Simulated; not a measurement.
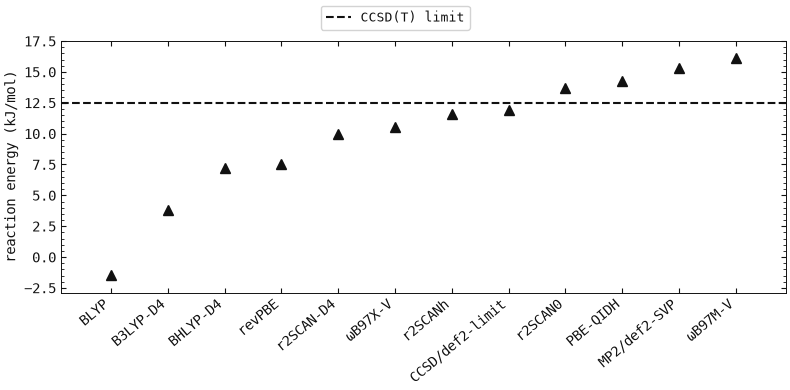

Electronic reaction energy of C₂H₇NZn (NC[CH2][ZnH]) → C₂H₇NZn (C[N](C)[ZnH]) (SMILES in brackets) at several levels (functionals in def2-TZVPP unless a basis is named), isolated molecules at PBE0-D4 triple-zeta geometries, minima by their frequencies, no zero-point or thermal terms. The line is frozen-core CCSD(T) at the basis limit (MP2 extrapolated from triple and quadruple zeta, plus CCSD(T) less MP2 in a smaller set). Choice of cores on heavy atoms: Zn/Cu 3s3p. PBE-QIDH holds a correlation term that converges slowly with the basis, so part of the distance to the limit is basis error. No dispersion term is added to BLYP, revPBE, r2SCANh, r2SCAN0 and PBE-QIDH. The distance of MP2/def2-SVP to the limit includes basis error.

### Which level comes closest to the line (CCSD(T) limit), and which misses most?

Closest CCSD/def2-limit (11.9 kJ/mol), against 12.5 kJ/mol; farthest BLYP (−1.5 kJ/mol).

### Give the values.

```
          level  kJ/mol  less CCSD(T) limit
           BLYP    −1.5               −14.0
       B3LYP-D4     3.8                −8.7
       BHLYP-D4     7.2                −5.3
         revPBE     7.6                −4.9
      r2SCAN-D4    10.0                −2.5
        ωB97X-V    10.5                −2.0
        r2SCANh    11.6                −0.9
CCSD/def2-limit    11.9                −0.6
        r2SCAN0    13.7                 1.2
       PBE-QIDH    14.3                 1.7
   MP2/def2-SVP    15.3                 2.8
        ωB97M-V    16.1                 3.6
  CCSD(T) limit    12.5                 0.0
```

Known limits of this run: no scalar relativity up to krypton; one conformer of each flexible molecule.
